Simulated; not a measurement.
# Si_Ga in GaN (F-43m), charge +1, part 2 of 2

Wanted: the geometry of Si_Ga at charge +1 in GaN (F-43m), and the states that it brings. We take a cell of 54 host atoms with 1 Ga taken out and 1 Si put in.

Plane-wave PAW DFT, r2SCAN; relaxation and single points of a defect supercell at fixed charge in a uniform background.

So far: Set-up; Relaxing the atoms, r2SCAN.

## Step 2: Relaxing the atoms, r2SCAN (continued)

Level of this step: plane-wave PAW DFT, r2SCAN; relaxation of all atoms of a defect supercell at fixed charge in a uniform background; PAW set soft_1.

The steps of the relaxation:

| step | energy less that of the first step (eV) | largest force component (eV/Å) |
| --- | --- | --- |
| 1 | 0.0000 | 2.9012 |
| 2 | -1.6409 | 1.7020 |
| 3 | -2.2640 | 0.1090 |
| 4 | -2.2694 | 0.0231 |
| 5 | -2.2696 | 0.0021 |

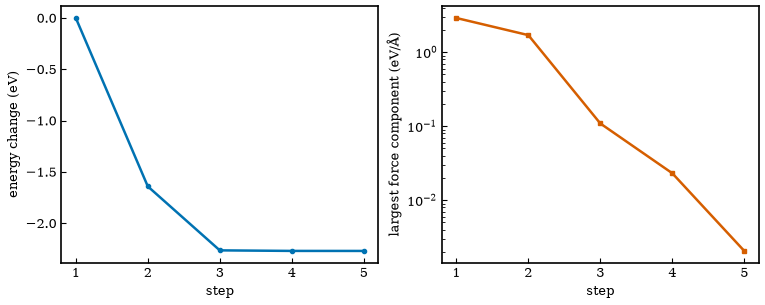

Energy and largest force along the relaxation.

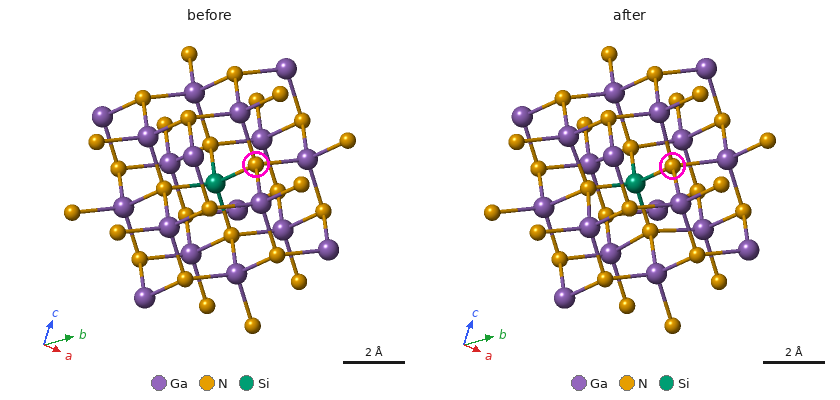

Before and after: the atoms that start within 5 Å of the centre. N36, which moves most, is ringed if it is among them.

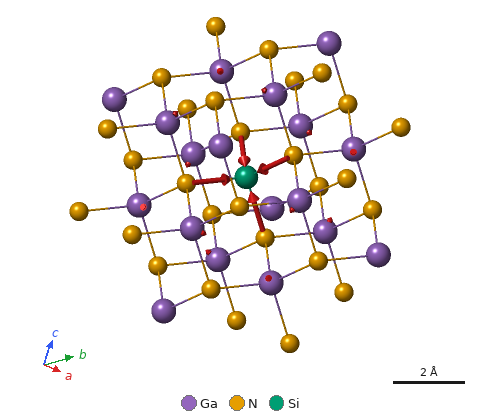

Displacements in the relaxation from the typed sites near the centre, exaggerated, the mean shift taken out; the longest in the cell stands for 0.16 Å.

The atoms that moved most (Å, from the sites as typed, ahead of the random displacement, the mean shift of all atoms taken out):

| atom | dx | dy | dz | length |
| --- | --- | --- | --- | --- |
| N36 | -0.091 | -0.091 | -0.091 | 0.157 |
| N18 | -0.090 | 0.090 | 0.090 | 0.156 |
| N30 | 0.090 | -0.090 | 0.090 | 0.156 |
| N34 | 0.090 | 0.090 | -0.090 | 0.156 |
| Ga51 | 0.003 | 0.019 | -0.003 | 0.019 |
| Ga21 | 0.019 | 0.003 | -0.003 | 0.019 |
| Ga13 | -0.003 | 0.019 | 0.003 | 0.019 |
| Ga47 | 0.003 | -0.003 | 0.019 | 0.019 |

The largest force component ends at 0.0021 eV/Å, within the tolerance of 0.02 eV/Å. The energy fell by 2.27 eV, counted from the randomly displaced start.

Neighbours of Si35 at the end:

| atom | distance (Å) |
| --- | --- |
| N36 | 1.791 |
| N18 | 1.791 |
| N30 | 1.791 |
| N34 | 1.791 |
| Ga33 | 3.177 |
| Ga17 | 3.177 |
| Ga29 | 3.177 |
| Ga21 | 3.177 |
| Ga51 | 3.177 |
| Ga47 | 3.177 |
| Ga5 | 3.177 |
| Ga13 | 3.177 |
| Ga25 | 3.177 |
| Ga53 | 3.177 |
| Ga23 | 3.177 |
| Ga31 | 3.177 |

## Step 3: Single point

This run also reports how far each state near the gap is spread.

Contents of qp1.point/input.yaml:

```yaml
crystal:
  checkpoint: "../qp1.relax.run"
  host: checkpoint
total_charge: 1
basis:
  ecutwfc: 500
  xc_grid: 2
hamiltonian:
  xc: r2scan
  pseudopotentials: { kind: paw, paw: { folder: soft_1 } }
kpoints:
  mp_grid: { grid: [2, 2, 2], shift: [0.5, 0.5, 0.5] }
scf:
  occupations: { method: fixed }
  max_iter: 60
output:
  forces: true
  eigenvalues: true
  charged_corrections:
    epsilon: 6.0
    static_epsilon: 10.56
    defect_position: [0.333333, 0.666667, 0.666667]
  eigenstates: { localisation: true }
  populations: true
  band_densities: [{ bands: [v1, v1] }, { bands: [c1, c1] }]
  write_density: true
  write_potential: true
  volumetric_format: npy
checkpoint:
  read: "../qp1.relax.run"
  write: "../qp1.point.run"
  compress: false
  write_wavefunctions: false
  write_every: 100000
```

Run with:

```
$ dft run input.yaml --threads 4 --pin off --max-ram 15073MiB --backend cpu --events-out ev --progress --plain --runs-dir out
```

Numbers of over 12 decimals in the logs are rounded to 6 here.

The log of the run:

```text
[...]
Warning: the atoms were moved onto the symmetric positions of the space group found under crystal.symmetry.tolerance 1.0e-5 (fractional; [...]
Warning: at least one further symmetry operation maps every atom of the structure, as the run holds it, onto an atom to within 2.56e-5 (fractional), and is not used: no operation is sought that the atoms, as the run holds them, miss by more than 2.00e-5, [...]
Warning: checkpoint.read: the run can stay near the saved state's solution: 32 site(s) moved relative to the saved geometry (max |Δs| = 3.528e-6 fractional); [...]
crystal.checkpoint: the structure is that of <dir>, a `relax` run, at its step 5: its result, under r2scan at a charge of 1 e; 54 atoms read, 0 with a starting moment; crystal.structure_sha256 for this input is
[...]
Crystal: 54 atoms, lattice volume = 614.353 Å³
Basis set: ecut = 500 eV, 15593 PW (Γ), exchange–correlation on 144×144×144 points (8 copies of the dense FFT grid, shifted against one another)
Bands: 292, of which v1, the nominal top of the filled ones, is band 238 counted from 1 (237 counted from 0)
Symmetry: 2 space group operations
[...]
k-points: 3 of 8 (time reversal used)
[...]
SCF iter   1: F=—  HF=-109623.244950 eV  |F-HF|=—  |Δ(HF+E_count)|=         —  Δρ=6.89e-7  dr2=3.16e-9  dr2_τ=1.46e-7  ethr=8.69e-8  ⟨swp⟩=4.0  Hψ=5139  notcnv=0  defer=154
eigensolver tolerance schedule: the retry pair's looser diagonalisation over-reported the residual by 131092.63 of it (diagonalisation noise at an unbounded share of the residual, at the tolerance the schedule requests for it); [...]
[...]
SCF iter   2: F=—  HF=-109623.244712 eV  |F-HF|=—  |Δ(HF+E_count)|=   2.37e-4  Δρ=5.39e-7  dr2=1.60e-9  dr2_τ=9.78e-11  ethr=1.00e-12  ⟨swp⟩=13.7  Hψ=7280  notcnv=0
SCF iter   3: F=-109623.244712 eV  HF=-109623.244712 eV  |F-HF|=1.46e-10  |Δ(HF+E_count)|=  5.82e-11  Δρ=2.62e-7  dr2=4.35e-10  dr2_τ=1.81e-11  ethr=1.00e-12  ⟨swp⟩=5.0  Hψ=4283  notcnv=0
SCF 1 converged in 3 iterations: F = -109623.244712 eV  dr2 = 4.35e-10
[...]
SCF converged after 3 iterations
Free energy (F): -109623.244712 eV
[...]
Internal energy: -109623.244712 eV  (E = F + TS)
E sigma→0 (E₀):  -109623.244712 eV
Fermi energy:    9.260102 eV
[...]
--- Forces (eV/Å), atoms counted from 1 ---
  atom   1  Ga    -0.00008750    -0.00014153     0.00006634
  atom   2  N      0.00006592    -0.00004804    -0.00004213
  [... 2 atoms left out ...]
  atom   5  Ga    -0.00014867    -0.00017316     0.00018237
  [... 12 atoms left out ...]
  atom  18  N     -0.00080564    -0.00101943     0.00034060
  [... 2 atoms left out ...]
  atom  21  Ga     0.00000879    -0.00041607     0.00026481
  [... 1 atom left out ...]
  atom  23  Ga     0.00007015    -0.00040878     0.00013205
  [... 6 atoms left out ...]
  atom  30  N     -0.00101943    -0.00080564     0.00034060
  [... 2 atoms left out ...]
  atom  33  Ga    -0.00050211    -0.00050211     0.00007434
  atom  34  N      0.00072732     0.00072732    -0.00200646
  atom  35  Si     0.00062229     0.00062229    -0.00085033
  atom  36  N      0.00082606     0.00082606     0.00156641
  [... 14 atoms left out ...]
  atom  51  Ga    -0.00041607     0.00000879     0.00026481
  [... 3 atoms left out ...]
  max |Σ_I F_I| component: 2.33e-3 eV/Å
--- Charged-cell corrections in eV (Makov–Payne, q = +1.000 e, ε = 6.000 of the electrons, 10.560 with the ions) ---
[...]
E_corr1          = +0.407697  (monopole, q²α_M/2εL)
  F Makov-Payne    = n/a  (the rows are of the electrons' constant alone; dft place-levels tells what screens the charge)
[...]
--- Band table (eV) ---
[...]
[... further k-points left out ...]
--- Löwdin populations: 54 sites ---
  site symbol       q [e]
     0     Ga     12.1509
     1      N      5.7977
  [... 2 atoms left out ...]
     4     Ga     12.1535
  [... 12 atoms left out ...]
    17      N      5.8079
  [... 2 atoms left out ...]
    20     Ga     12.1535
  [... 1 atom left out ...]
    22     Ga     12.1536
  [... 6 atoms left out ...]
    29      N      5.8079
  [... 2 atoms left out ...]
    32     Ga     12.1534
    33      N      5.8079
    34     Si      2.6262
    35      N      5.8079
  [... 14 atoms left out ...]
    50     Ga     12.1535
  [... 3 atoms left out ...]
  spilling = 0.001837 (of n_electrons = 476.000000)
--- Band densities, each state counted as filled ---
  window                                       electrons  max residual (eV)  cut levels
  bands: [v1, v1]                               2.000000             1.7e-9           1
  bands: [c1, c1]                               2.000000             9.1e-5           0
```

Elapsed: 67 s, on 4 threads of Arm Neoverse V1, shared host; peak memory 3.3 GiB.

Reading the cycles: dr2 is the Hartree energy of the density residual (eV), the measure of convergence; HF is the Harris–Foulkes estimate of the energy, which meets the free energy F at convergence.

From eigenstates.tsv, first k-point; energies on the run's zero. The participation number counts the atoms that a state is spread over, of 54; bands count from 0.

| spin | band | energy (eV) | occupation | participation | largest share on | share |
| --- | --- | --- | --- | --- | --- | --- |
| both | 232 | 8.579 | 2.00 | 28.2 | N38 | 0.08 |
| both | 233 | 8.607 | 2.00 | 31.0 | N6 | 0.05 |
| both | 234 | 8.803 | 2.00 | 34.5 | N38 | 0.05 |
| both | 235 | 8.803 | 2.00 | 34.5 | N42 | 0.05 |
| both | 236 | 9.260 | 2.00 | 31.5 | N2 | 0.05 |
| both | 237 | 9.260 | 2.00 | 31.5 | N40 | 0.05 |
| both | 238 | 12.150 | 0.00 | 53.0 | N20 | 0.02 |
| both | 239 | 13.792 | 0.00 | 46.4 | Si35 | 0.04 |
| both | 240 | 13.871 | 0.00 | 45.2 | Si35 | 0.05 |
| both | 241 | 13.871 | 0.00 | 45.2 | Si35 | 0.05 |
| both | 242 | 14.011 | 0.00 | 52.0 | Ga23 | 0.03 |

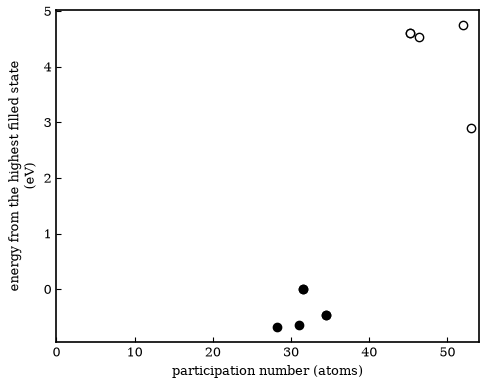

States next to the filling edge at the first k-point: energy against spread. Filled marks are occupied, open marks empty.

Under r2SCAN at the first k-point of a 2×2×2 shifted mesh, the highest filled state is spread over 32 of 54 atoms, and the lowest empty one, 2.89 eV above it, is spread over 53 of 54 atoms.

Valence electrons by atom (Löwdin), nearest atoms first, with the excess over far atoms of the same element, which can also hold differences between inequivalent host sites (the log counts sites from 0):

| atom | distance from the centre (Å) | electrons | excess |
| --- | --- | --- | --- |
| Si35 | 0.00 | 2.626 | - |
| N34 | 1.79 | 5.808 | 0.014 |
| N18 | 1.79 | 5.808 | 0.014 |
| N36 | 1.79 | 5.808 | 0.014 |
| N30 | 1.79 | 5.808 | 0.014 |
| Ga21 | 3.17 | 12.153 | 0.001 |
| Ga5 | 3.18 | 12.154 | 0.001 |
| Ga23 | 3.18 | 12.154 | 0.001 |

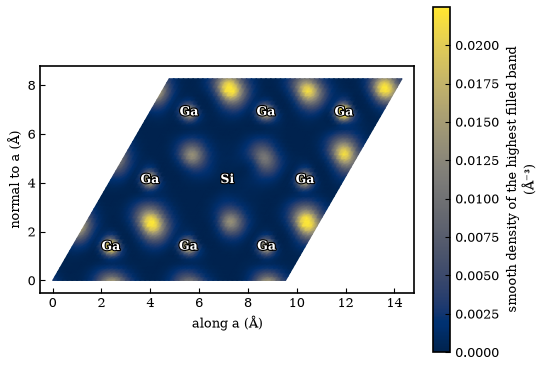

Smooth density of the highest filled band in the ac plane at fractional y = 0.667, through the centre, with atoms of Ga and Si within 0.45 Å of it.

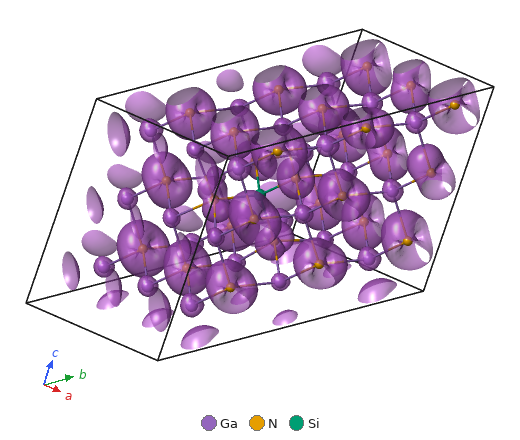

Surface of smooth density of the highest filled band = 0.0069 Å⁻³, which holds about 70 % of the integral of its size.

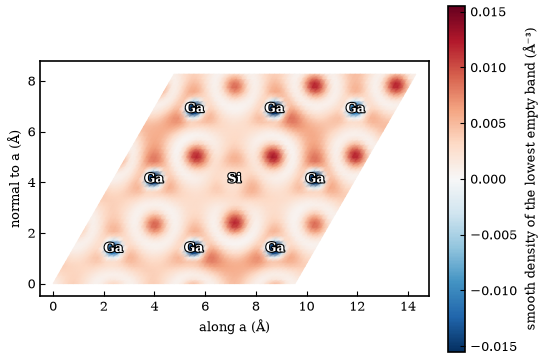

Smooth density of the lowest empty band in the ac plane at fractional y = 0.667, through the centre, with atoms of Ga and Si within 0.45 Å of it.

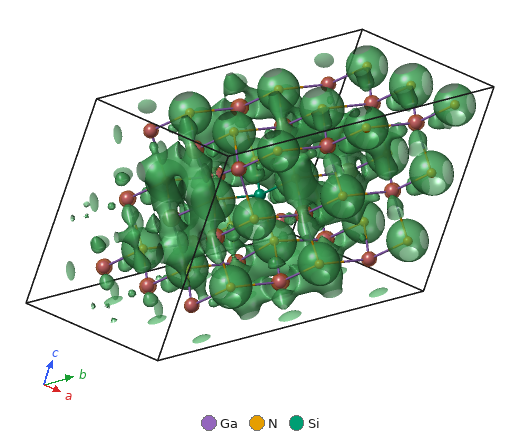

Surfaces of smooth density of the lowest empty band = ±0.0047 Å⁻³, which hold about 50 % of the integral of its size. The two colours are the two signs.

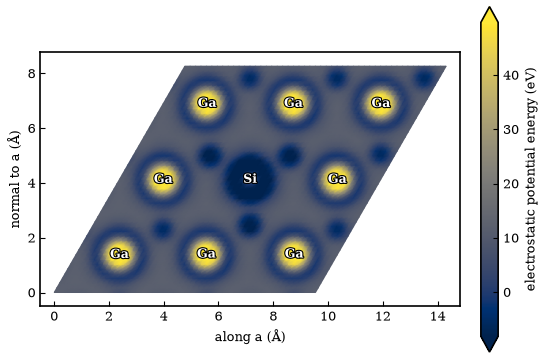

Electrostatic potential energy in the ac plane at fractional y = 0.667, through the centre, with atoms of Ga and Si within 0.45 Å of it. With pseudopotentials it is smooth inside the atoms' cores, unlike the true potential.

## Step 4: Results

```yaml
charge: +1
total_moment: none, the run has no spin polarisation
energy_gained_in_the_first_finished_relaxation_of_this_state_as_set_up: 2.27 eV, from the randomly displaced start
largest_displacement_from_the_ideal_sites: 0.16 Å
neighbours_of_si35: N 1.79, N 1.79, N 1.79, N 1.79, Ga 3.18, Ga 3.18, Ga 3.18, Ga 3.18, Ga 3.18, Ga 3.18, Ga 3.18, Ga 3.18, Ga 3.18, Ga 3.18 Å
move_of_si35_off_its_site: 0.00 Å
highest_filled_state_at_the_first_k_point: spread over 32 of 54 atoms
lowest_empty_state_at_the_first_k_point: 2.89 eV above it, spread over 53 of 54 atoms
```

**Reading.** At charge +1 the cell relaxes by 2.27 eV from its start (a figure that depends in part on that start) in its first finished relaxation; after the last one (r2SCAN) atoms stand up to 0.16 Å from the ideal sites; at the first k-point the highest filled state is spread over 32 of 54 atoms and the lowest empty one lies 2.89 eV above it. The energy fell by 2.270 eV from the randomly displaced start; against the sites as typed, N36 ends farthest off, by 0.16 Å, once the mean shift is taken out. Keep in mind: r2SCAN makes the gap too small and tends to spread out bound carriers.

[Logs are printed without paths, hosts, clocks, repeated set-up lines and the standing remarks that a program may print on its own settings, such as how far it seeks lower states.]

[Hosts, paths, dates, database ids (printed as entryN), source tags and the programs' standing remarks are cut or masked in the printed files.]

[A defect's name tells the site on which it was built; relaxed atoms can leave that site.]

[For some hosts the program warned that the k-mesh of the response run may be too coarse for force constants and the static dielectric constant; such warnings are not shown here.]
